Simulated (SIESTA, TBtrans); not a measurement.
# Green-function transport: 2 layers of ZrN(001) between Ta(100) leads (relaxed at zero bias, lead layers held), first of a series, part 2 of 4

Aim: the trend of the conductance over a series that starts from 2 layers of ZrN(001) between Ta(100) leads (relaxed at zero bias, lead layers held). The current runs along the third cell vector; the first and last atoms are layers of the leads.

SIESTA 5.4.2 and TBtrans 5.4.2; PBE, numerical atomic orbitals (DZP), PseudoDojo norm-conserving files converted to PSML; Green functions with half-infinite leads (the session's first sound run).

So far. Step 2 (Relaxing the channel): The path lists 2 of the run's 3 geometries; the energy of the last one is missing from the table. From the first geometry to the last the energy changes by -0.106 eV. Step 3 (Bulk run of the lead): SIESTA lists orbital radii in bohr. The longest on the lead's atoms, 6.78 bohr, is 3.59 Å, so two such orbitals overlap up to 7.17 Å; the nearest atoms of layers two apart are 8.63 Å apart.

### 4. The junction at zero bias, 16 atoms, case layers 2

This step: PBE, numerical atomic orbitals (DZP), PseudoDojo norm-conserving files converted to PSML; periodic run of the junction (SIESTA 5.4.2).

System of this step: 2 layers of ZrN(001) between Ta(100) leads as built, then relaxed. The cell holds 16 atoms: 12 Ta, 2 N and 2 Zr. Its edges and angles: a = 3.320 Å, b = 3.320 Å, c = 24.900 Å, α = 90.0°, β = 90.0°, γ = 90.0°. Regions: left electrode layer, 4 atoms (4 Ta); scattering region, 8 atoms (4 Ta, 2 N and 2 Zr); right electrode layer, 4 atoms (4 Ta). The structure's axis is c.

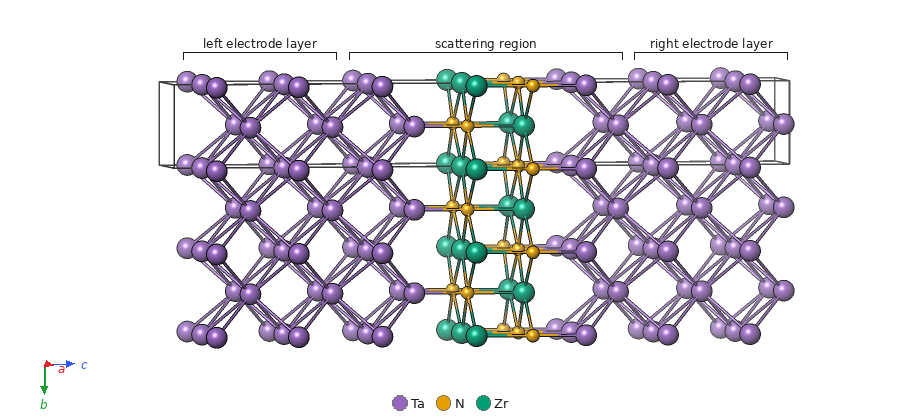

The cell of this step (tantalum purple, nitrogen orange, zirconium teal). 2×3×1 cells are drawn. Some periodic images of atoms are drawn too.

The junction runs as a periodic cell, and its Hamiltonian is saved for the transmission.

File DEV.fdf:

```
SystemLabel DEV
NumberOfAtoms 16
NumberOfSpecies 3
%block ChemicalSpeciesLabel
  1 73 Ta
  2 7 N
  3 40 Zr
%endblock ChemicalSpeciesLabel
LatticeConstant 1.0 Ang
%block LatticeVectors
  3.320000 0.000000 0.000000
  0.000000 3.320000 0.000000
  0.000000 0.000000 24.900000
%endblock LatticeVectors
AtomicCoordinatesFormat Ang
%block AtomicCoordinatesAndAtomicSpecies
  0.000000 0.000000 0.830000 1
  1.660000 1.660000 2.490000 1
  0.000000 0.000000 4.150000 1
  1.660000 1.660000 5.810000 1
  0.000000 0.000000 7.533743 1
  1.660000 1.660000 9.123141 1
  1.660000 1.660000 11.274846 2
  0.000000 0.000000 11.344602 3
  0.000000 0.000000 13.625335 2
  1.660000 1.660000 13.555360 3
  0.000000 0.000000 15.776819 1
  1.660000 1.660000 17.366163 1
  0.000000 0.000000 19.090000 1
  1.660000 1.660000 20.750000 1
  0.000000 0.000000 22.410000 1
  1.660000 1.660000 24.070000 1
%endblock AtomicCoordinatesAndAtomicSpecies
XC.Functional GGA
XC.Authors PBE
PAO.BasisSize DZP
PAO.EnergyShift 0.01 Ry
PAO.SplitNorm 0.15
Mesh.Cutoff 300 Ry
ElectronicTemperature 300 K
Spin non-polarized
MaxSCFIterations 200
SCF.MustConverge true
SCF.DM.Tolerance 0.0001
SCF.H.Tolerance 0.001 eV
SCF.Mixer.Method Pulay
SCF.Mixer.Weight 0.05
SCF.Mixer.History 10
WriteMullikenPop 1
%block kgrid.MonkhorstPack
  8 0 0 0.0
  0 8 0 0.0
  0 0 2 0.0
%endblock kgrid.MonkhorstPack
%block TS.Elecs
  Left
  Right
%endblock TS.Elecs
%block TS.Elec.Left
  HS ELEC.TSHS
  DM-init bulk
  chemical-potential Left
  semi-inf-direction -A3
  electrode-position 1
  bulk true
  Eta 0.0001 eV
  Out-of-core true
  tbt.Out-of-core false
%endblock TS.Elec.Left
%block TS.Elec.Right
  HS ELEC.TSHS
  DM-init bulk
  chemical-potential Right
  semi-inf-direction +A3
  electrode-position end -1
  bulk true
  Eta 0.0001 eV
  Out-of-core true
  tbt.Out-of-core false
%endblock TS.Elec.Right
%block TS.ChemPots
  Left
  Right
%endblock TS.ChemPots
%block TS.ChemPot.Left
  mu V/2
  contour.eq
    begin
      C-Left
      T-Left
    end
%endblock TS.ChemPot.Left
%block TS.Contour.C-Left
  part circle
  from -90.0 eV + V/2 to -10 kT + V/2
  points 40
  method g-legendre
%endblock TS.Contour.C-Left
%block TS.Contour.T-Left
  part tail
  from prev to inf
  points 10
  method g-fermi
%endblock TS.Contour.T-Left
%block TS.ChemPot.Right
  mu -V/2
  contour.eq
    begin
      C-Right
      T-Right
    end
%endblock TS.ChemPot.Right
%block TS.Contour.C-Right
  part circle
  from -90.0 eV - V/2 to -10 kT - V/2
  points 40
  method g-legendre
%endblock TS.Contour.C-Right
%block TS.Contour.T-Right
  part tail
  from prev to inf
  points 10
  method g-fermi
%endblock TS.Contour.T-Right
TS.Elecs.Neglect.Principal true
TS.Contours.Eq.Pole 2.5 eV
%block TS.Contours.nEq
  neq
%endblock TS.Contours.nEq
%block TS.Contour.nEq.neq
  part line
  from -|V|/2 - 5 kT to |V|/2 + 5 kT
  delta 0.02 eV
  method mid-rule
%endblock TS.Contour.nEq.neq
Diag.ParallelOverK true
SaveElectrostaticPotential true
DM.UseSaveDM true
SolutionMethod diagon
TS.HS.Save true
```

Launch:

```bash
$ OMP_NUM_THREADS=1 mpirun -n 8 siesta DEV.fdf > s0.scf0.out
```

The log of the run:

```text
[set-up: chosen lines alone; mixer, timer, moment and ruler lines and repeats of a warning are left out throughout]
                           *  WELCOME TO SIESTA  *
reinit: Reading from file DEV.fdf
reinit: System Label: DEV
Semicore shell(s) with  8 electrons included in the valence for Ta
Semicore shell(s) with  8 electrons included in the valence for Zr
# WARNING: This information might be incomplete!
siesta: System type = bulk
initatomlists: Number of atoms, orbitals, and projectors:     16   292   436
redata: Spin configuration                          = none
redata: Mesh Cutoff                                 =   300.0000 Ry
redata: Max. number of SCF Iter                     =      200
Total number of electrons:   190.000000
siesta: k-grid: Number of k-points = 77
Attempting to read DM from file... Failed...
InitMesh: MESH = 36 x 36 x 270 = 349920
InitMesh: Mesh cutoff (required, used) =   300.000   324.961 Ry
[...]
iscf     Eharris(eV)        E_KS(eV)     FreeEng(eV)     dDmax    Ef(eV) dHmax(eV)
   scf:    1   -24396.394415   -24514.584192   -24514.624761  1.637540 -2.899620 53.351437
   scf:    2   -22912.070351   -24080.775577   -24080.817370  0.653145 -3.172611135.316572
   scf:    3   -24392.392828   -24549.164753   -24549.200498  0.403550 -3.043432 30.998894
   scf:    4   -24565.533337   -24564.936004   -24564.974521  0.086844 -3.101149  7.283699
   scf:    5   -24569.330666   -24567.636666   -24567.672073  0.051490 -3.161237  7.894044
   scf:    6   -24567.846522   -24569.098773   -24569.134718  0.083070 -3.270184 12.135813
   scf:    7   -24571.858475   -24571.539158   -24571.576283  0.058115 -3.349542  4.974171
   scf:    8   -24565.946173   -24571.057041   -24571.094839  0.065762 -3.496409 11.853301
   scf:    9   -24553.239001   -24568.856770   -24568.896491  0.076110 -3.585830 15.193786
   scf:   10   -24548.961948   -24560.122862   -24560.162762  0.048381 -3.689592 26.090477
   scf:   11   -24573.749232   -24567.666403   -24567.705683  0.024028 -3.690179 17.536685
   scf:   12   -24573.780449   -24571.094440   -24571.131814  0.026083 -3.712653 11.567240
   scf:   13   -24574.227187   -24573.941656   -24573.975069  0.018648 -3.700359  0.603430
   scf:   14   -24573.946144   -24573.950321   -24573.983555  0.001581 -3.699908  0.206579
   scf:   15   -24573.951550   -24573.951288   -24573.984595  0.000947 -3.700782  0.036904
   scf:   16   -24573.951993   -24573.951780   -24573.985271  0.002936 -3.703063  0.056641
   scf:   17   -24573.951912   -24573.951897   -24573.985422  0.000568 -3.703325  0.030480
   scf:   18   -24573.951890   -24573.951903   -24573.985428  0.000124 -3.703570  0.013656
   scf:   19   -24573.951899   -24573.951912   -24573.985534  0.000880 -3.704080  0.006033
   scf:   20   -24573.951882   -24573.951898   -24573.985553  0.000177 -3.703973  0.007464
   scf:   21   -24573.951883   -24573.951891   -24573.985559  0.000131 -3.704079  0.008007
   scf:   22   -24573.951824   -24573.951859   -24573.985574  0.000351 -3.704381  0.009223
   scf:   23   -24573.951792   -24573.951827   -24573.985585  0.000494 -3.704974  0.001838
   scf:   24   -24573.951801   -24573.951814   -24573.985586  0.000169 -3.705188  0.001251
   scf:   25   -24573.951803   -24573.951808   -24573.985587  0.000078 -3.705284  0.000898
SCF Convergence by DM+H criterion
max |DM_out - DM_in|         :     0.0000780217
max |H_out - H_in|      (eV) :     0.0008981036
SCF cycle converged after 25 iterations
[...]
siesta: E_KS(eV) =           -24573.9518
[...]
Max    0.681805    constrained
[...]
siesta: Final energy (eV):
siesta:  Band Struct. =   -5530.272521
siesta:       Kinetic =    6735.332537
siesta:       Hartree =    2998.149311
siesta:         Edftu =       0.000000
siesta:       Eso     =       0.000000
siesta:    Ext. field =       0.000000
siesta:         Exch. =   -5150.448543
siesta:         Corr. =    -386.203177
siesta:     Bulk bias =       0.000000
siesta:   Exch.-corr. =   -5536.651720
siesta:  Ion-electron =  -14305.993648
siesta:       Ion-ion =  -14464.788288
siesta:       Ekinion =       0.000000
siesta: D3 dispersion =       0.000000
siesta:         Total =  -24573.951808
siesta:         Fermi =      -3.705284
siesta: Atomic forces (eV/Ang):
siesta:      1   -0.000000   -0.000000    0.024354
siesta:      2    0.000000   -0.000000    0.057020
siesta:      3    0.000000   -0.000000   -0.124762
siesta:      4    0.000000   -0.000000    0.681397
siesta:      5   -0.000000    0.000000    0.056118
siesta:      6    0.000000   -0.000000   -0.051416
siesta:      7   -0.000000    0.000000   -0.018838
siesta:      8    0.000000   -0.000000   -0.024261
siesta:      9   -0.000000   -0.000000    0.015987
siesta:     10   -0.000000    0.000000    0.024922
siesta:     11   -0.000000   -0.000000    0.052874
siesta:     12    0.000000   -0.000000   -0.055321
siesta:     13   -0.000000   -0.000000   -0.681805
siesta:     14   -0.000000   -0.000000    0.124660
siesta:     15   -0.000000   -0.000000   -0.057075
siesta:     16   -0.000000   -0.000000   -0.024348
siesta: ----------------------------------------
siesta:    Tot   -0.000000   -0.000000   -0.000494
[...]
WARNING: BASIS_ENTHALPY and BASIS_HARRIS_ENTHALPY files are deprecated. They will be removed in future releases.
[...]
Mulliken Atomic Populations:
Atom #   charge [q] valence [e]  Species
     1    -0.000045   13.000045  Ta
     2     0.001646   12.998354  Ta
     3    -0.017761   13.017761  Ta
     4     0.008624   12.991376  Ta
     5    -0.006074   13.006074  Ta
     6     0.183289   12.816711  Ta
     7    -0.798074    5.798074  N
     8     0.628374   11.371626  Zr
     9    -0.798082    5.798082  N
    10     0.628351   11.371649  Zr
    11     0.183344   12.816656  Ta
    12    -0.006062   13.006062  Ta
    13     0.008636   12.991364  Ta
    14    -0.017786   13.017786  Ta
    15     0.001654   12.998346  Ta
    16    -0.000032   13.000032  Ta
--------------------
 Total     0.000000
[...]
Job completed
Job completed
```

Wall time 78 s (8 MPI ranks of Arm Neoverse N1, shared host); peak memory 1.9 GiB.

Numbers from this step:

| Property | Result |
| --- | --- |
| free energy | -24573.9856 eV |
| Fermi energy | -3.705 eV |
| orbitals | 292 |
| lead step | 0.01323 eV |

The potential energy less E_F, planar mean oscillates, so the rows of the table below give means over windows of 1.66 Å about each position, cut where the curve ends. Its maxima inside the range that stand out by 2 % of the span (Å: eV): 1.7: -6.93, 3.3: -6.93, 5.0: -7.00, 6.6: -6.04, 8.3: -8.19, 10.2: -2.14, 12.4: -2.71, 14.7: -2.14, 16.6: -8.19, 18.3: -6.04, 19.9: -7.00, 21.6: -6.93, 23.2: -6.93. Its minima: 0.8: -20.4, 2.5: -20.3, 4.2: -20.4, 5.8: -20.3, 7.6: -20.2, 9.1: -20.5, 11.3: -28.9, 13.6: -28.9, 15.8: -20.5, 17.3: -20.2, 19.1: -20.3, 20.8: -20.4, 22.4: -20.3, 24.1: -20.4.

Electrostatic, planar mean. Potential energy less E_F, planar mean against z; means over each step:

| z (Å) | potential energy less E_F, planar mean (eV) |
| --- | --- |
| 0.83 | -13.4 |
| 2.49 | -13.4 |
| 4.15 | -13.4 |
| 5.81 | -13.3 |
| 7.47 | -13.3 |
| 9.13 | -13.2 |
| 10.79 | -13.8 |
| 12.45 | -8.74 |
| 14.11 | -13.8 |
| 15.77 | -13.2 |
| 17.43 | -13.3 |
| 19.09 | -13.3 |
| 20.75 | -13.4 |
| 22.41 | -13.4 |
| 24.07 | -13.8 |

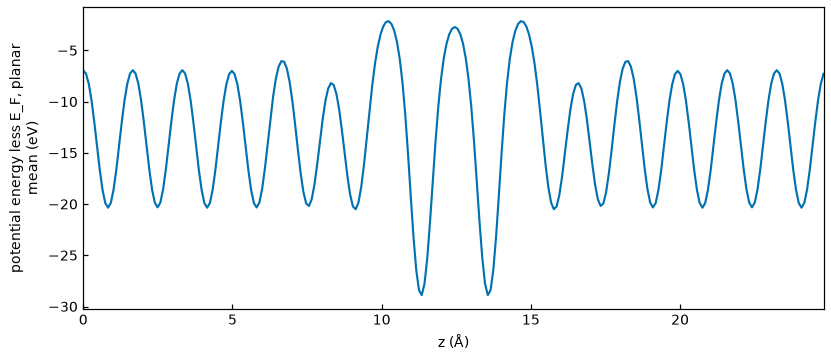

Potential energy less E_F, planar mean against z.

This run is periodic; the leads' self-energies come in only at the next step. Counted from each run's Fermi level, the end layer's on-site energies lie 0.013 eV from those of the bulk electrode, a small step on average.

### 5. Transmission at zero bias, 16 atoms, case layers 2

This step: PBE, numerical atomic orbitals (DZP), PseudoDojo norm-conserving files converted to PSML; Hamiltonian of the periodic cell between leads' self-energies (TBtrans 5.4.2).

T(E) comes from the Green function of the saved Hamiltonian with both leads attached, energy by energy.

File TBT.fdf:

```
TS.Voltage 0 eV
TBT.HS DEV.TSHS
%block TBT.k
  16 0 0 0.0
  0 16 0 0.0
  0 0 1 0.0
%endblock TBT.k
%block TBT.Contour.line
  from -1.02 eV to 1.02 eV
  delta 0.04 eV
  method mid-rule
%endblock TBT.Contour.line
TBT.T.Bulk true
TBT.DOS.Gf true
TBT.T.Eig 0
TBT.Elecs.Eta 0.0001 eV
%include DEV.fdf
```

Launch:

```bash
$ OMP_NUM_THREADS=1 mpirun -n 8 tbtrans TBT.fdf > s0.tbt0.out
```

The log of the run:

```text
[set-up: chosen lines alone; mixer, timer, moment and ruler lines and repeats of a warning are left out throughout]
                           *  WELCOME TO TBtrans  *
reinit: Reading from file TBT.fdf
reinit: System Label: DEV
tbt: Number of transport k-points = 130
tbt: Electronic temperature (reference)             =  300.0000 K
tbt: No applied bias
tbt:           >> Electrodes <<
tbt: >> Left
tbt:   Chemical shift                               =    0.000000 eV
tbt:   Electronic temperature                       =  300.000000 K
tbt:   Electrode self-energy imaginary Eta          =  0.1000E-03 eV
tbt: >> Right
tbt:   Chemical shift                               =    0.000000 eV
tbt:   Electronic temperature                       =  300.000000 K
tbt:   Electrode self-energy imaginary Eta          =  0.1000E-03 eV
ts:              >> TBtrans contour <<
 Left principal cell is perfect!
 Right principal cell is perfect!
Region (8): [A]-device
  [ 5 -- 12 ]
  [ 1 -- 4 ]
  [ 13 -- 16 ]
  [ 8 -- 12 ]
Region (2): [TRI] device region
tbt: [memory] sum of electrode and sparse: 10.403 MB
tbt: Estimated file size of DEV.TBT.nc: 7.470 MB
[...]
Currents (ensure entire Fermi function window):
Left -> Right, V [V] / I [A]:  0.00000     V /  0.00000     A
Left -> Right, V [V] / P [W]:  0.00000     V /  0.00000     W
```

It took 81 s on 8 MPI ranks; peak memory 0.38 GiB.

This step gave:

```
transmission at the Fermi level : 0.4285
open channels of the lead       : 2.557
conductance                     : 0.4568 G₀
conductance per area            : 3.21e14 S/m²
```

One spin. Transmission against energy, zero at the Fermi level:

| energy (eV) | transmission |
| --- | --- |
| -1.000 | 0.403 |
| -0.880 | 0.466 |
| -0.840 | 0.449 |
| -0.680 | 0.401 |
| -0.520 | 0.420 |
| -0.440 | 0.477 |
| -0.400 | 0.460 |
| -0.240 | 0.599 |
| -0.080 | 0.503 |
| 0.000 | 0.429 |
| 0.080 | 0.453 |
| 0.240 | 0.424 |
| 0.400 | 0.373 |
| 0.520 | 0.279 |
| 0.680 | 0.179 |
| 0.840 | 0.168 |
| 1.000 | 0.256 |

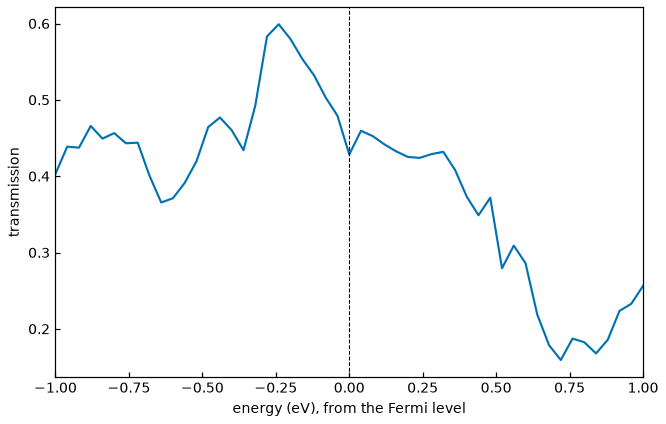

Transmission against energy.

At the mean Fermi level; k in fractions of b1, b2. Transmission by k, the first 40 of 130 rows:

| k1 | k2 | weight | t |
| --- | --- | --- | --- |
| -0.4375 | 0 | 0.007812 | 0.08258 |
| -0.375 | 0 | 0.007812 | 0.3523 |
| -0.3125 | 0 | 0.007812 | 0.9733 |
| -0.25 | 0 | 0.007812 | 1.276 |
| -0.1875 | 0 | 0.007812 | 1.915 |
| -0.125 | 0 | 0.007812 | 0.3523 |
| -0.0625 | 0 | 0.007812 | 0.02479 |
| 0 | 0 | 0.003906 | 0.09035 |
| 0.5 | 0 | 0.003906 | 0.05378 |
| -0.4375 | 0.0625 | 0.007812 | 0.3197 |
| -0.375 | 0.0625 | 0.007812 | 0.7594 |
| -0.3125 | 0.0625 | 0.007812 | 1.021 |
| -0.25 | 0.0625 | 0.007812 | 1.096 |
| -0.1875 | 0.0625 | 0.007812 | 1.158 |
| -0.125 | 0.0625 | 0.007812 | 0.04354 |
| -0.0625 | 0.0625 | 0.007812 | 0.1728 |
| 0 | 0.0625 | 0.007812 | 0.02479 |
| 0.0625 | 0.0625 | 0.007812 | 0.1728 |
| 0.125 | 0.0625 | 0.007812 | 0.04354 |
| 0.1875 | 0.0625 | 0.007812 | 1.158 |
| 0.25 | 0.0625 | 0.007812 | 1.096 |
| 0.3125 | 0.0625 | 0.007812 | 1.021 |
| 0.375 | 0.0625 | 0.007812 | 0.7594 |
| 0.4375 | 0.0625 | 0.007812 | 0.3197 |
| 0.5 | 0.0625 | 0.007812 | 0.5403 |
| -0.4375 | 0.125 | 0.007812 | 0.6496 |
| -0.375 | 0.125 | 0.007812 | 0.3568 |
| -0.3125 | 0.125 | 0.007812 | 0.006005 |
| -0.25 | 0.125 | 0.007812 | 0.03773 |
| -0.1875 | 0.125 | 0.007812 | 0.1422 |
| -0.125 | 0.125 | 0.007812 | 0.8881 |
| -0.0625 | 0.125 | 0.007812 | 0.04354 |
| 0 | 0.125 | 0.007812 | 0.3523 |
| 0.0625 | 0.125 | 0.007812 | 0.04354 |
| 0.125 | 0.125 | 0.007812 | 0.8881 |
| 0.1875 | 0.125 | 0.007812 | 0.1422 |
| 0.25 | 0.125 | 0.007812 | 0.03773 |
| 0.3125 | 0.125 | 0.007812 | 0.006005 |
| 0.375 | 0.125 | 0.007812 | 0.3568 |
| 0.4375 | 0.125 | 0.007812 | 0.6496 |

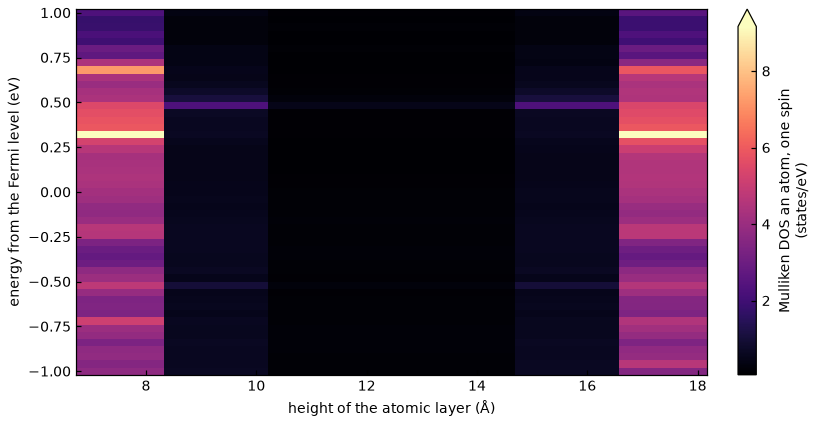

Mulliken DOS an atom, one spin over height of the atomic layer and energy from the Fermi level.

One spin. The open channels of the lead by energy, zero at the Fermi level:

| energy (eV) | open channels of the lead |
| --- | --- |
| -1.000 | 2.18 |
| -0.880 | 2.10 |
| -0.760 | 2.28 |
| -0.640 | 2.24 |
| -0.520 | 2.38 |
| -0.400 | 2.73 |
| -0.280 | 3.20 |
| -0.160 | 2.81 |
| -0.040 | 2.57 |
| 0.000 | 2.56 |
| 0.040 | 2.56 |
| 0.160 | 2.10 |
| 0.280 | 1.96 |
| 0.400 | 1.93 |
| 0.520 | 1.62 |
| 0.640 | 1.31 |
| 0.760 | 0.992 |
| 0.880 | 0.992 |
| 1.000 | 0.898 |

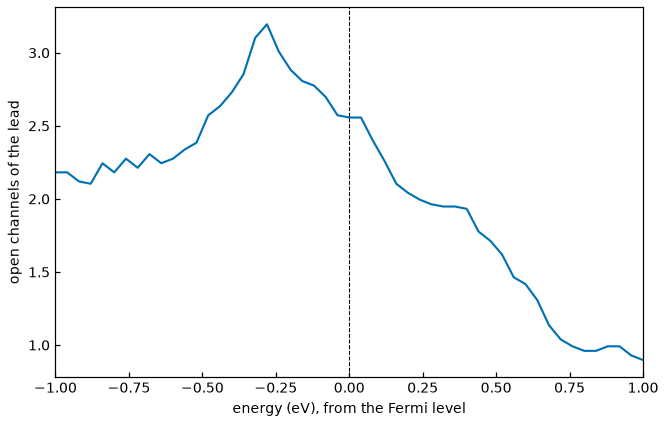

Open channels of the lead against energy.

One spin; device region. Density of states, device against energy, zero at the Fermi level; read off at these points:

| energy (eV) | density of states, device (states/eV) |
| --- | --- |
| -1.000 | 9.13 |
| -0.840 | 8.79 |
| -0.720 | 11.4 |
| -0.680 | 8.39 |
| -0.520 | 12.4 |
| -0.400 | 7.84 |
| -0.240 | 11.2 |
| -0.080 | 9.35 |
| 0.000 | 10.2 |
| 0.080 | 10.3 |
| 0.240 | 11.1 |
| 0.320 | 25.7 |
| 0.400 | 13.1 |
| 0.480 | 17.3 |
| 0.520 | 12.0 |
| 0.680 | 14.5 |
| 0.840 | 4.74 |
| 1.000 | 5.94 |

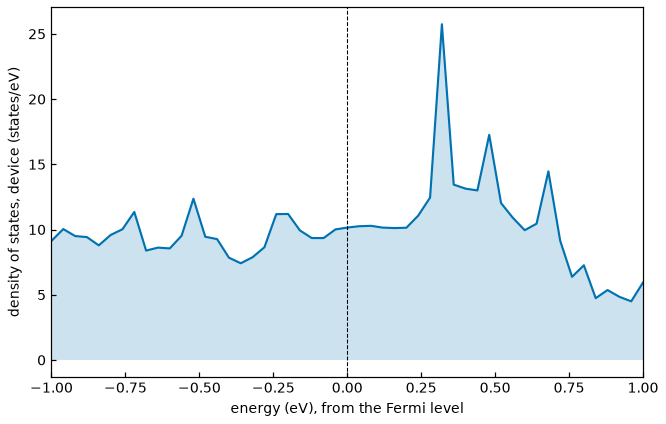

Density of states, device, plotted against energy.

The conductance is 0.457 G0. The layers next to the electrodes carry up to 7.1 times the density of states of their neighbours, as a mean over the energy window, which a clean join to the bulk electrodes would not give, so these densities of states aren't the junction's own. In two junctions of this kind that were run again with their own Hamiltonian in the electrode layers, the excess vanished and the conductance moved by 4 and 5 % (one of them with a smaller broadening too); single k-points can move more. By hand: With G0 = 2e²/h = 77.48 µS, G = 0.457 × 77.48 µS = 35.4 µS, a resistance of 28.3 kΩ a cell. Per area that is a resistance of 0.00311 Ω µm², or 2.56 fΩ m² once the contact resistance of the lead's 2.557 channels (thermal mean) is taken off.

[end of part 2 of 4]

[Logs are printed without paths, hosts, clocks, repeated set-up lines and the standing remarks that a program may print on its own settings, such as how far it seeks lower states.]

[Hosts, paths, dates, database ids (printed as entryN), source tags and the programs' standing remarks are cut or masked in the printed files.]

[The hand estimate by Mott's formula is printed only where it lies within 25 % of the full integral.]
